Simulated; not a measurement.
# Calculations on C₃H₅Si

Part 1: Relaxation

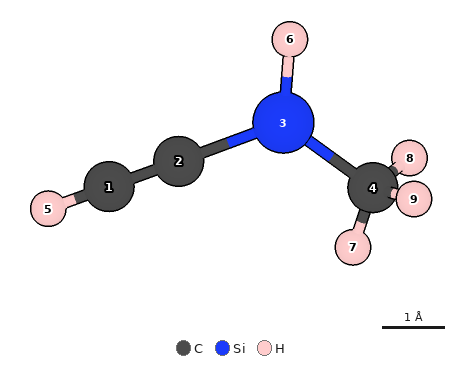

Starting structure of C$_{3}$H$_{5}$Si (charge +1). A ball-and-stick model, seen at a tilt.

The run was meant to prepare an end point of a later path (hydrogen shift) calculation, from a guessed geometry; whether the relaxed structure still is that end point isn't judged here.

All numbers below come from UKS PBE-D4/def2-SVP.

Input file:
```yaml
crystal:
  periodic: [false, false, false]
  atoms:
    - { symbol: C, position_ang: [0.20971, 1.62044, -2.13605] }
    - { symbol: C, position_ang: [0.374, 1.02652, -1.09708] }
    - { symbol: Si, position_ang: [0.63427, 0.13922, 0.47479] }
    - { symbol: C, position_ang: [-0.58449, -1.15421, 1.05588] }
    - { symbol: H, position_ang: [0.06546, 2.13826, -3.04541] }
    - { symbol: H, position_ang: [1.83379, 0.52474, 1.19783] }
    - { symbol: H, position_ang: [-1.39559, -1.29502, 0.33559] }
    - { symbol: H, position_ang: [-0.10081, -2.12273, 1.20298] }
    - { symbol: H, position_ang: [-1.03634, -0.87722, 2.01146] }
total_charge: 1
magnetization:
  spin_polarized: true
basis:
  gaussian: { orbitals: def2-SVP }
hamiltonian:
  xc: pbe
  dispersion: d4
relax:
  f_tol: 0.02
  max_steps: 50
```

Command:
```bash
dft run input.yaml --threads 2 --pin off --max-ram 3072MiB --backend cpu --events-out ev --progress --plain --runs-dir out
```

**Predict the outcome.**

The energy falls by 3.53 kcal/mol in 4 geometry steps. Largest force component: 3.4 eV/Å at the start, 0.015 eV/Å at the end. The atom that moves furthest after the best rigid fit is H6 (0.071 Å). By element the largest moves are H 0.071 Å, Si 0.057 Å, C 0.035 Å. Among the contacts that change: C2–Si3 1.824 → 1.770 Å, Si3–C4 1.870 → 1.830 Å, Si3–H6 1.453 → 1.489 Å, C1–H5 1.056 → 1.090 Å. Bond angles that change, for instance: C4–Si3–H6 124.6° → 121.0°, Si3–C4–H9 111.5° → 108.9°, H7–C4–H8 107.6° → 110.2°. The run took 5.8 s on 2 threads of Intel(R) Xeon(R) 6975P-C (Granite Rapids) (shared host), peak memory 0.16 GiB.

History of the run:

```tsv
step	E − E(0), kcal/mol	largest force component, eV/Å
0	0.00	3.3534
1	-3.18	0.5453
2	-3.51	0.0551
3	-3.53	0.0287
4	-3.53	0.0150
```

Final geometry:

```xyz
9

C     0.2117    1.6195   -2.1348
C     0.3614    1.0023   -1.0759
Si    0.5883    0.1250    0.4446
C    -0.5891   -1.1456    1.0344
H     0.0796    2.1642   -3.0692
H     1.7984    0.4780    1.2376
H    -1.4255   -1.3077    0.3281
H    -0.0400   -2.0998    1.2058
H    -0.9847   -0.8359    2.0295
```

After the run, drawn alike:

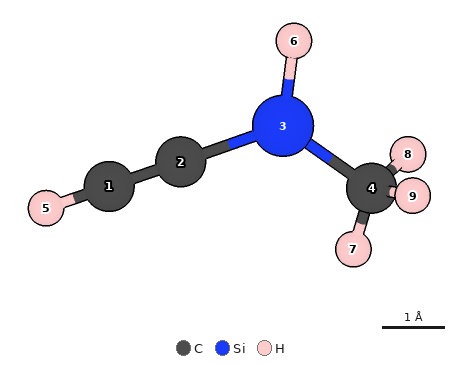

Part 2: Relaxation

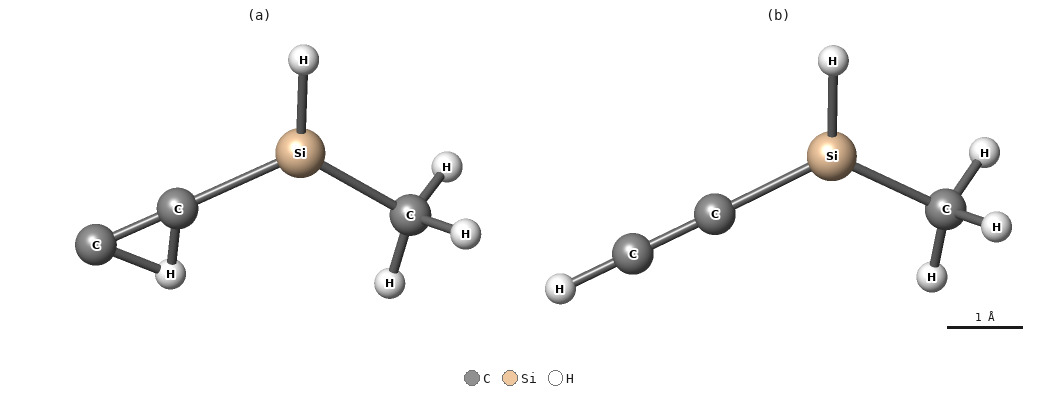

The structure of C3H5Si (charge +1) before (left) and after (right) a relaxation, at one scale.

Style: ball-and-stick. Shown at a tilt.

The run was meant to prepare an end point of a later path (hydrogen shift) calculation, from a guessed geometry; whether the relaxed structure still is that end point isn't judged here.

Method: UKS PBE-D4/def2-SVP.

Input
```yaml
crystal:
  periodic: [false, false, false]
  atoms:
    - { symbol: C, position_ang: [0.20971, 1.62044, -2.13605] }
    - { symbol: C, position_ang: [0.374, 1.02652, -1.09708] }
    - { symbol: Si, position_ang: [0.63427, 0.13922, 0.47479] }
    - { symbol: C, position_ang: [-0.58449, -1.15421, 1.05588] }
    - { symbol: H, position_ang: [-0.451, 0.68704, -1.72336] }
    - { symbol: H, position_ang: [1.83379, 0.52474, 1.19783] }
    - { symbol: H, position_ang: [-1.39559, -1.29502, 0.33559] }
    - { symbol: H, position_ang: [-0.10081, -2.12273, 1.20298] }
    - { symbol: H, position_ang: [-1.03634, -0.87722, 2.01146] }
total_charge: 1
magnetization:
  spin_polarized: true
basis:
  gaussian: { orbitals: def2-SVP }
hamiltonian:
  xc: pbe
  dispersion: d4
relax:
  f_tol: 0.02
  max_steps: 50
output:
  orbitals: {}
```

Launched with:
```bash
dft run input.yaml --threads 2 --pin off --max-ram 3072MiB --backend cpu --events-out ev --progress --plain --runs-dir out
```

Describe what moved and what it gained.

Answer. H5 moves most after the best rigid fit: 1.78 Å. By element the largest moves are H 1.78 Å, C 1.41 Å, Si 0.19 Å. Some distances before and after: C1–Si3 3.032 → 1.770 Å, C2–Si3 1.824 → 3.005 Å, C1–H5 1.216 → 2.324 Å, Si3–C4 1.870 → 1.830 Å. New bonds form, among them: C1–Si3 (3.03 → 1.77 Å). Bonds break, among them: C2–Si3 (1.82 → 3.00 Å). Among the angles between lasting bonds that change: C1–C2–H5 63.6° → 179.9°, C4–Si3–H6 124.6° → 121.0°, Si3–C4–H9 111.5° → 108.5°. After 26 accepted moves (27 points after the start) the energy has fallen by 309.4 kJ/mol. The largest force component goes from 8.9 to 0.0064 eV/Å. The line search rejected the trial step at point 24 of the run, counted from 0.

Part 3: Path

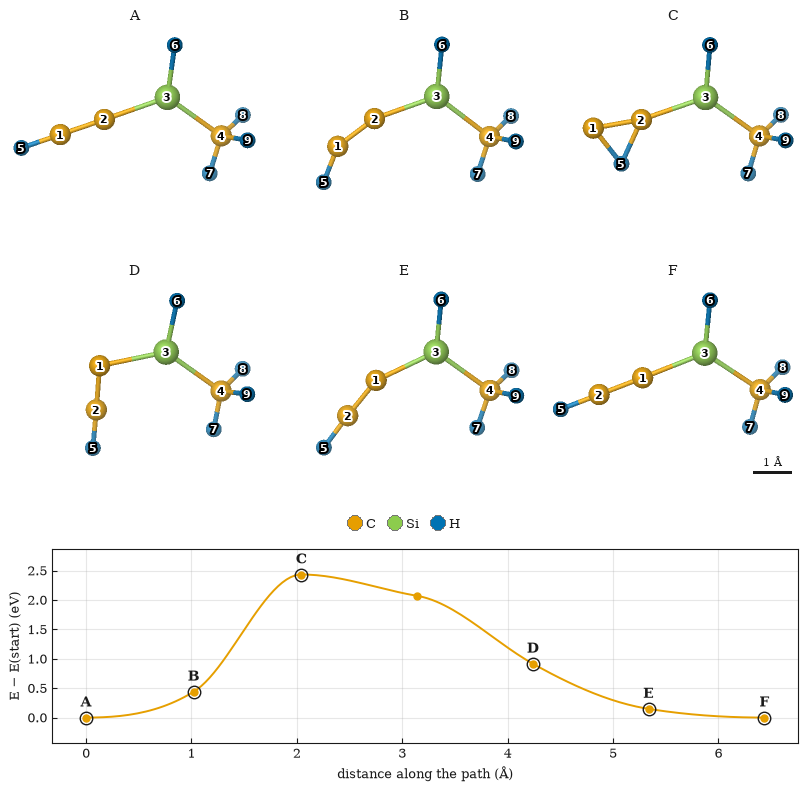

NEB run on C$_{3}$H$_{5}$Si (charge +1). Images are numbered from 0 (start) to 6 (end). Frames A to F are images 0, 1, 2, 4, 5, 6. A ball-and-stick model, seen at a tilt.

Theory: UKS PBE-D4/def2-SVP. Settings: 5 movable images; climbing image; force threshold 0.05 eV/Å; iteration limit 60; starting path through a guess of the saddle point.

Read off the barrier and say what moves.

Breaking: C1–H5 (1.09 → 1.28 at the top → 2.32 Å), C2–Si3 (1.77 → 1.80 at the top → 3.00 Å). Forming: C1–Si3 (3.00 → 3.08 at the top → 1.77 Å), C2–H5 (2.32 → 1.35 at the top → 1.09 Å). The two ends have the same energy, and the highest point, image 2, lies 2.43 eV above the start. The band converged in 23 iterations, with a climbing image at the top.

Cost: 2 min on 2 threads of Intel(R) Xeon(R) 6975P-C (Granite Rapids), on a shared host, peak memory 0.2 GiB.
